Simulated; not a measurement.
**AlH₄F: molecular dynamics (part 1 of 3)**

The run: molecular dynamics of AlH₄F. Method and program: RKS PBE0/def2-SVP.

It belongs to a series of runs on one base structure; here: dynamics from the highest image of the converged band. Figures and captions count atoms from 1; the log counts them from 0 in places.

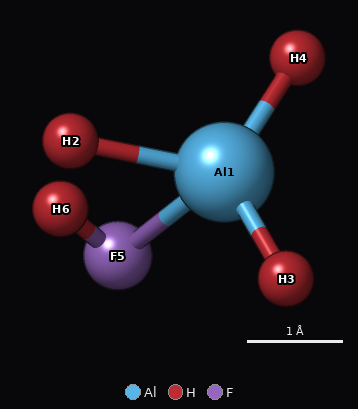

**Figure 1.** The input geometry (ball-and-stick view, seen at a tilt; atoms are numbered from 1 in the order of the input). Sticks mark near contacts.

The input
```yaml
crystal:
  periodic: [false, false, false]
  atoms:
    - { symbol: Al, position_ang: [0.009166, -0.115377, 0.006102] }
    - { symbol: H, position_ang: [0.016884, 0.078822, 1.684971] }
    - { symbol: H, position_ang: [1.405699, 0.155121, -0.68524] }
    - { symbol: H, position_ang: [-1.408768, 0.088145, -0.664308] }
    - { symbol: F, position_ang: [0.058188, -1.913244, 0.830114] }
    - { symbol: H, position_ang: [0.046633, -1.191969, 1.570359] }
basis:
  gaussian: { orbitals: def2-SVP }
hamiltonian:
  xc: pbe0
md:
  timestep: 0.5
  n_steps: 200
  ensemble: nve
  temperature: 100.0
  initial_velocities: maxwell_boltzmann
  seed: 4331
```

Hardware: 1 thread of Intel Xeon (Granite Rapids), 32 GiB of memory available, shared host.

Command:
```bash
dft run input.yaml --threads 1 --pin off --max-ram 2048MiB --backend cpu --events-out ev --progress --plain --runs-dir out
```

Log
```
Engine: dft, x86_64-unknown-linux-gnu
Functional definition: PBE0
  parameter a = 0.25
  parameter kappa = 0.804
  parameter beta = 0.06672455060314922
  exchange = (1 - a)*pbe_x(kappa = kappa, mu = beta*pi^2/3) + a*exact_x
  correlation = pbe_c(beta = beta)
534 factors; integrals over basis functions are off by at most 3.4e-4 eV
mean field evaluation 1: about -9367.3874 eV, gradient 2.2e1 eV
mean field evaluation 2: about -9366.9245 eV, gradient 3.0e1 eV
mean field evaluation 4: about -9368.2447 eV, gradient 2.3e-1 eV
mean field evaluation 8: about -9368.2439 eV, gradient 3.5e-3 eV
mean field -9368.24386218 eV, -344.2766119112 hartree, gradient 2.5e-5 eV, S^2 0.000000; 0 other end points of the search recorded, 0 dependent functions left out
the calculation of the forces begins
reference -9368.24388891 eV, -344.2766128936 hartree; 13, 13 occupied and 39, 39 virtual orbitals, 534 factors
md step     0: t =     0.00 fs  T =   100.0 K  F+E_penalty+E_count = -9368.24386218 eV  E_kin = 0.051704 eV  conserved = -9368.19215818 eV  (20 SCF iters)
these checks for a lower state are left out or cut short: starts, cluster_reference, orbital_swaps, neighbouring_geometries, increment
534 factors; integrals over basis functions are off by at most 3.4e-4 eV
mean field evaluation 16: about -9368.2434 eV, gradient 2.4e-2 eV
mean field -9368.24340998 eV, -344.2765952934 hartree, gradient 1.4e-5 eV, S^2 0.000000; 0 other end points of the search recorded, 0 dependent functions left out
the calculation of the forces begins
reference -9368.24343672 eV, -344.2765962760 hartree; 13, 13 occupied and 39, 39 virtual orbitals, 534 factors
md step     1: t =     0.50 fs  T =    99.1 K  F+E_penalty+E_count = -9368.24340998 eV  E_kin = 0.051255 eV  conserved = -9368.19215527 eV  (21 SCF iters)
[... from here on the SCF iterations and repeated set-up lines of each step are left out, up to the last step ...]
md step     2: t =     1.00 fs  T =    96.7 K  F+E_penalty+E_count = -9368.24212092 eV  E_kin = 0.049973 eV  conserved = -9368.19214802 eV  (21 SCF iters)
md step     3: t =     1.50 fs  T =    92.8 K  F+E_penalty+E_count = -9368.24010797 eV  E_kin = 0.047971 eV  conserved = -9368.19213737 eV  (19 SCF iters)
md step     4: t =     2.00 fs  T =    87.8 K  F+E_penalty+E_count = -9368.23753803 eV  E_kin = 0.045413 eV  conserved = -9368.19212462 eV  (18 SCF iters)
md step     5: t =     2.50 fs  T =    82.2 K  F+E_penalty+E_count = -9368.23461071 eV  E_kin = 0.042499 eV  conserved = -9368.19211140 eV  (18 SCF iters)
md step     6: t =     3.00 fs  T =    76.3 K  F+E_penalty+E_count = -9368.23153330 eV  E_kin = 0.039434 eV  conserved = -9368.19209936 eV  (18 SCF iters)
md step     7: t =     3.50 fs  T =    70.4 K  F+E_penalty+E_count = -9368.22849575 eV  E_kin = 0.036406 eV  conserved = -9368.19208977 eV  (18 SCF iters)
md step     8: t =     4.00 fs  T =    64.9 K  F+E_penalty+E_count = -9368.22564974 eV  E_kin = 0.033566 eV  conserved = -9368.19208355 eV  (18 SCF iters)
md step     9: t =     4.50 fs  T =    60.0 K  F+E_penalty+E_count = -9368.22309418 eV  E_kin = 0.031013 eV  conserved = -9368.19208104 eV  (18 SCF iters)
md step    10: t =     5.00 fs  T =    55.7 K  F+E_penalty+E_count = -9368.22086958 eV  E_kin = 0.028788 eV  conserved = -9368.19208201 eV  (19 SCF iters)
md step    11: t =     5.50 fs  T =    52.0 K  F+E_penalty+E_count = -9368.21896145 eV  E_kin = 0.026876 eV  conserved = -9368.19208572 eV  (19 SCF iters)
md step    12: t =     6.00 fs  T =    48.8 K  F+E_penalty+E_count = -9368.21731211 eV  E_kin = 0.025221 eV  conserved = -9368.19209112 eV  (19 SCF iters)
md step    13: t =     6.50 fs  T =    45.9 K  F+E_penalty+E_count = -9368.21583767 eV  E_kin = 0.023741 eV  conserved = -9368.19209683 eV  (19 SCF iters)
md step    14: t =     7.00 fs  T =    43.2 K  F+E_penalty+E_count = -9368.21444828 eV  E_kin = 0.022346 eV  conserved = -9368.19210179 eV  (19 SCF iters)
md step    15: t =     7.50 fs  T =    40.5 K  F+E_penalty+E_count = -9368.21306628 eV  E_kin = 0.020961 eV  conserved = -9368.19210494 eV  (19 SCF iters)
md step    16: t =     8.00 fs  T =    37.8 K  F+E_penalty+E_count = -9368.21164138 eV  E_kin = 0.019536 eV  conserved = -9368.19210581 eV  (19 SCF iters)
md step    17: t =     8.50 fs  T =    34.9 K  F+E_penalty+E_count = -9368.21015898 eV  E_kin = 0.018055 eV  conserved = -9368.19210430 eV  (19 SCF iters)
md step    18: t =     9.00 fs  T =    32.0 K  F+E_penalty+E_count = -9368.20864204 eV  E_kin = 0.016541 eV  conserved = -9368.19210072 eV  (20 SCF iters)
md step    19: t =     9.50 fs  T =    29.1 K  F+E_penalty+E_count = -9368.20714636 eV  E_kin = 0.015051 eV  conserved = -9368.19209570 eV  (19 SCF iters)
md step    20: t =    10.00 fs  T =    26.4 K  F+E_penalty+E_count = -9368.20575071 eV  E_kin = 0.013661 eV  conserved = -9368.19209006 eV  (19 SCF iters)
md step    21: t =    10.50 fs  T =    24.1 K  F+E_penalty+E_count = -9368.20454385 eV  E_kin = 0.012459 eV  conserved = -9368.19208469 eV  (21 SCF iters)
md step    22: t =    11.00 fs  T =    22.3 K  F+E_penalty+E_count = -9368.20361059 eV  E_kin = 0.011530 eV  conserved = -9368.19208040 eV  (19 SCF iters)
md step    23: t =    11.50 fs  T =    21.2 K  F+E_penalty+E_count = -9368.20301890 eV  E_kin = 0.010941 eV  conserved = -9368.19207780 eV  (19 SCF iters)
md step    24: t =    12.00 fs  T =    20.8 K  F+E_penalty+E_count = -9368.20280984 eV  E_kin = 0.010733 eV  conserved = -9368.19207730 eV  (19 SCF iters)
md step    25: t =    12.50 fs  T =    21.1 K  F+E_penalty+E_count = -9368.20299139 eV  E_kin = 0.010912 eV  conserved = -9368.19207898 eV  (19 SCF iters)
md step    26: t =    13.00 fs  T =    22.2 K  F+E_penalty+E_count = -9368.20353666 eV  E_kin = 0.011454 eV  conserved = -9368.19208268 eV  (19 SCF iters)
md step    27: t =    13.50 fs  T =    23.8 K  F+E_penalty+E_count = -9368.20438667 eV  E_kin = 0.012299 eV  conserved = -9368.19208798 eV  (19 SCF iters)
md step    28: t =    14.00 fs  T =    25.8 K  F+E_penalty+E_count = -9368.20545687 eV  E_kin = 0.013363 eV  conserved = -9368.19209427 eV  (19 SCF iters)
md step    29: t =    14.50 fs  T =    28.1 K  F+E_penalty+E_count = -9368.20664704 eV  E_kin = 0.014546 eV  conserved = -9368.19210081 eV  (19 SCF iters)
md step    30: t =    15.00 fs  T =    30.5 K  F+E_penalty+E_count = -9368.20785305 eV  E_kin = 0.015746 eV  conserved = -9368.19210681 eV  (19 SCF iters)
md step    31: t =    15.50 fs  T =    32.6 K  F+E_penalty+E_count = -9368.20897956 eV  E_kin = 0.016868 eV  conserved = -9368.19211151 eV  (19 SCF iters)
md step    32: t =    16.00 fs  T =    34.5 K  F+E_penalty+E_count = -9368.20995219 eV  E_kin = 0.017838 eV  conserved = -9368.19211425 eV  (19 SCF iters)
md step    33: t =    16.50 fs  T =    36.0 K  F+E_penalty+E_count = -9368.21072787 eV  E_kin = 0.018613 eV  conserved = -9368.19211458 eV  (20 SCF iters)
md step    34: t =    17.00 fs  T =    37.1 K  F+E_penalty+E_count = -9368.21130191 eV  E_kin = 0.019190 eV  conserved = -9368.19211232 eV  (19 SCF iters)
md step    35: t =    17.50 fs  T =    37.9 K  F+E_penalty+E_count = -9368.21171085 eV  E_kin = 0.019603 eV  conserved = -9368.19210760 eV  (19 SCF iters)
md step    36: t =    18.00 fs  T =    38.5 K  F+E_penalty+E_count = -9368.21203016 eV  E_kin = 0.019929 eV  conserved = -9368.19210094 eV  (16 SCF iters)
md step    37: t =    18.50 fs  T =    39.2 K  F+E_penalty+E_count = -9368.21236650 eV  E_kin = 0.020273 eV  conserved = -9368.19209304 eV  (16 SCF iters)
md step    38: t =    19.00 fs  T =    40.2 K  F+E_penalty+E_count = -9368.21284549 eV  E_kin = 0.020760 eV  conserved = -9368.19208501 eV  (16 SCF iters)
md step    39: t =    19.50 fs  T =    41.6 K  F+E_penalty+E_count = -9368.21359526 eV  E_kin = 0.021517 eV  conserved = -9368.19207783 eV  (16 SCF iters)
md step    40: t =    20.00 fs  T =    43.8 K  F+E_penalty+E_count = -9368.21472944 eV  E_kin = 0.022657 eV  conserved = -9368.19207262 eV  (19 SCF iters)
md step    41: t =    20.50 fs  T =    46.9 K  F+E_penalty+E_count = -9368.21633034 eV  E_kin = 0.024260 eV  conserved = -9368.19207015 eV  (19 SCF iters)
md step    42: t =    21.00 fs  T =    51.0 K  F+E_penalty+E_count = -9368.21843649 eV  E_kin = 0.026366 eV  conserved = -9368.19207089 eV  (19 SCF iters)
md step    43: t =    21.50 fs  T =    56.0 K  F+E_penalty+E_count = -9368.22103566 eV  E_kin = 0.028961 eV  conserved = -9368.19207483 eV  (18 SCF iters)
md step    44: t =    22.00 fs  T =    61.9 K  F+E_penalty+E_count = -9368.22406509 eV  E_kin = 0.031984 eV  conserved = -9368.19208153 eV  (22 SCF iters)
md step    45: t =    22.50 fs  T =    68.3 K  F+E_penalty+E_count = -9368.22741877 eV  E_kin = 0.035329 eV  conserved = -9368.19209012 eV  (18 SCF iters)
md step    46: t =    23.00 fs  T =    75.2 K  F+E_penalty+E_count = -9368.23096084 eV  E_kin = 0.038861 eV  conserved = -9368.19209960 eV  (18 SCF iters)
md step    47: t =    23.50 fs  T =    82.1 K  F+E_penalty+E_count = -9368.23454247 eV  E_kin = 0.042434 eV  conserved = -9368.19210871 eV  (18 SCF iters)
md step    48: t =    24.00 fs  T =    88.8 K  F+E_penalty+E_count = -9368.23802051 eV  E_kin = 0.045904 eV  conserved = -9368.19211633 eV  (19 SCF iters)
md step    49: t =    24.50 fs  T =    95.1 K  F+E_penalty+E_count = -9368.24127471 eV  E_kin = 0.049153 eV  conserved = -9368.19212162 eV  (21 SCF iters)
md step    50: t =    25.00 fs  T =   100.8 K  F+E_penalty+E_count = -9368.24422132 eV  E_kin = 0.052097 eV  conserved = -9368.19212403 eV  (21 SCF iters)
md step    51: t =    25.50 fs  T =   105.8 K  F+E_penalty+E_count = -9368.24682218 eV  E_kin = 0.054699 eV  conserved = -9368.19212331 eV  (21 SCF iters)
md step    52: t =    26.00 fs  T =   110.2 K  F+E_penalty+E_count = -9368.24908853 eV  E_kin = 0.056969 eV  conserved = -9368.19211949 eV  (21 SCF iters)
md step    53: t =    26.50 fs  T =   114.0 K  F+E_penalty+E_count = -9368.25108003 eV  E_kin = 0.058967 eV  conserved = -9368.19211291 eV  (21 SCF iters)
md step    54: t =    27.00 fs  T =   117.6 K  F+E_penalty+E_count = -9368.25289944 eV  E_kin = 0.060795 eV  conserved = -9368.19210406 eV  (21 SCF iters)
md step    55: t =    27.50 fs  T =   121.1 K  F+E_penalty+E_count = -9368.25468474 eV  E_kin = 0.062591 eV  conserved = -9368.19209349 eV  (21 SCF iters)
md step    56: t =    28.00 fs  T =   124.8 K  F+E_penalty+E_count = -9368.25659982 eV  E_kin = 0.064518 eV  conserved = -9368.19208179 eV  (21 SCF iters)
md step    57: t =    28.50 fs  T =   129.1 K  F+E_penalty+E_count = -9368.25882503 eV  E_kin = 0.066756 eV  conserved = -9368.19206947 eV  (21 SCF iters)
md step    58: t =    29.00 fs  T =   134.4 K  F+E_penalty+E_count = -9368.26154904 eV  E_kin = 0.069492 eV  conserved = -9368.19205694 eV  (21 SCF iters)
md step    59: t =    29.50 fs  T =   141.0 K  F+E_penalty+E_count = -9368.26496262 eV  E_kin = 0.072918 eV  conserved = -9368.19204448 eV  (21 SCF iters)
md step    60: t =    30.00 fs  T =   149.4 K  F+E_penalty+E_count = -9368.26925491 eV  E_kin = 0.077223 eV  conserved = -9368.19203229 eV  (21 SCF iters)
md step    61: t =    30.50 fs  T =   159.7 K  F+E_penalty+E_count = -9368.27461160 eV  E_kin = 0.082591 eV  conserved = -9368.19202057 eV  (22 SCF iters)
md step    62: t =    31.00 fs  T =   172.5 K  F+E_penalty+E_count = -9368.28121426 eV  E_kin = 0.089204 eV  conserved = -9368.19200997 eV  (21 SCF iters)
md step    63: t =    31.50 fs  T =   188.1 K  F+E_penalty+E_count = -9368.28923721 eV  E_kin = 0.097237 eV  conserved = -9368.19200067 eV  (21 SCF iters)
md step    64: t =    32.00 fs  T =   206.7 K  F+E_penalty+E_count = -9368.29884236 eV  E_kin = 0.106848 eV  conserved = -9368.19199440 eV  (21 SCF iters)
md step    65: t =    32.50 fs  T =   228.5 K  F+E_penalty+E_count = -9368.31016286 eV  E_kin = 0.118169 eV  conserved = -9368.19199354 eV  (21 SCF iters)
md step    66: t =    33.00 fs  T =   253.9 K  F+E_penalty+E_count = -9368.32327626 eV  E_kin = 0.131275 eV  conserved = -9368.19200152 eV  (21 SCF iters)
md step    67: t =    33.50 fs  T =   282.7 K  F+E_penalty+E_count = -9368.33816563 eV  E_kin = 0.146144 eV  conserved = -9368.19202211 eV  (21 SCF iters)
md step    68: t =    34.00 fs  T =   314.5 K  F+E_penalty+E_count = -9368.35467813 eV  E_kin = 0.162620 eV  conserved = -9368.19205788 eV  (21 SCF iters)
md step    69: t =    34.50 fs  T =   348.9 K  F+E_penalty+E_count = -9368.37250653 eV  E_kin = 0.180400 eV  conserved = -9368.19210675 eV  (21 SCF iters)
md step    70: t =    35.00 fs  T =   385.0 K  F+E_penalty+E_count = -9368.39124159 eV  E_kin = 0.199084 eV  conserved = -9368.19215720 eV  (21 SCF iters)
md step    71: t =    35.50 fs  T =   422.4 K  F+E_penalty+E_count = -9368.41055780 eV  E_kin = 0.218372 eV  conserved = -9368.19218548 eV  (21 SCF iters)
md step    72: t =    36.00 fs  T =   461.1 K  F+E_penalty+E_count = -9368.43056511 eV  E_kin = 0.238406 eV  conserved = -9368.19215953 eV  (21 SCF iters)
md step    73: t =    36.50 fs  T =   503.2 K  F+E_penalty+E_count = -9368.45224214 eV  E_kin = 0.260184 eV  conserved = -9368.19205813 eV  (21 SCF iters)
md step    74: t =    37.00 fs  T =   552.7 K  F+E_penalty+E_count = -9368.47765531 eV  E_kin = 0.285753 eV  conserved = -9368.19190225 eV  (21 SCF iters)
md step    75: t =    37.50 fs  T =   614.6 K  F+E_penalty+E_count = -9368.50953180 eV  E_kin = 0.317761 eV  conserved = -9368.19177123 eV  (21 SCF iters)
md step    76: t =    38.00 fs  T =   692.9 K  F+E_penalty+E_count = -9368.55000968 eV  E_kin = 0.358242 eV  conserved = -9368.19176817 eV  (21 SCF iters)
md step    77: t =    38.50 fs  T =   787.5 K  F+E_penalty+E_count = -9368.59912302 eV  E_kin = 0.407184 eV  conserved = -9368.19193947 eV  (21 SCF iters)
md step    78: t =    39.00 fs  T =   893.5 K  F+E_penalty+E_count = -9368.65417729 eV  E_kin = 0.461955 eV  conserved = -9368.19222222 eV  (21 SCF iters)
md step    79: t =    39.50 fs  T =  1002.3 K  F+E_penalty+E_count = -9368.71073585 eV  E_kin = 0.518254 eV  conserved = -9368.19248203 eV  (21 SCF iters)
md step    80: t =    40.00 fs  T =  1106.4 K  F+E_penalty+E_count = -9368.76466106 eV  E_kin = 0.572055 eV  conserved = -9368.19260594 eV  (21 SCF iters)
md step    81: t =    40.50 fs  T =  1201.7 K  F+E_penalty+E_count = -9368.81386493 eV  E_kin = 0.621302 eV  conserved = -9368.19256329 eV  (20 SCF iters)
md step    82: t =    41.00 fs  T =  1289.0 K  F+E_penalty+E_count = -9368.85884415 eV  E_kin = 0.666444 eV  conserved = -9368.19240035 eV  (19 SCF iters)
md step    83: t =    41.50 fs  T =  1372.8 K  F+E_penalty+E_count = -9368.90201474 eV  E_kin = 0.709812 eV  conserved = -9368.19220294 eV  (19 SCF iters)
md step    84: t =    42.00 fs  T =  1458.9 K  F+E_penalty+E_count = -9368.94639584 eV  E_kin = 0.754335 eV  conserved = -9368.19206051 eV  (21 SCF iters)
md step    85: t =    42.50 fs  T =  1551.4 K  F+E_penalty+E_count = -9368.99419855 eV  E_kin = 0.802153 eV  conserved = -9368.19204584 eV  (20 SCF iters)
md step    86: t =    43.00 fs  T =  1650.7 K  F+E_penalty+E_count = -9369.04568196 eV  E_kin = 0.853483 eV  conserved = -9368.19219898 eV  (21 SCF iters)
md step    87: t =    43.50 fs  T =  1752.4 K  F+E_penalty+E_count = -9369.09856747 eV  E_kin = 0.906064 eV  conserved = -9368.19250307 eV  (20 SCF iters)
md step    88: t =    44.00 fs  T =  1848.1 K  F+E_penalty+E_count = -9369.14838737 eV  E_kin = 0.955532 eV  conserved = -9368.19285583 eV  (20 SCF iters)
md step    89: t =    44.50 fs  T =  1928.5 K  F+E_penalty+E_count = -9369.19015987 eV  E_kin = 0.997093 eV  conserved = -9368.19306704 eV  (20 SCF iters)
md step    90: t =    45.00 fs  T =  1988.9 K  F+E_penalty+E_count = -9369.22129041 eV  E_kin = 1.028344 eV  conserved = -9368.19294683 eV  (21 SCF iters)
```

Timing: the PBE0/def2-SVP dynamics run behind this (6 atoms in its input) took 1.9 min on one thread of Intel Xeon 6975P-C (Granite Rapids). The machine was shared, so the time is rough. The program was a development build.
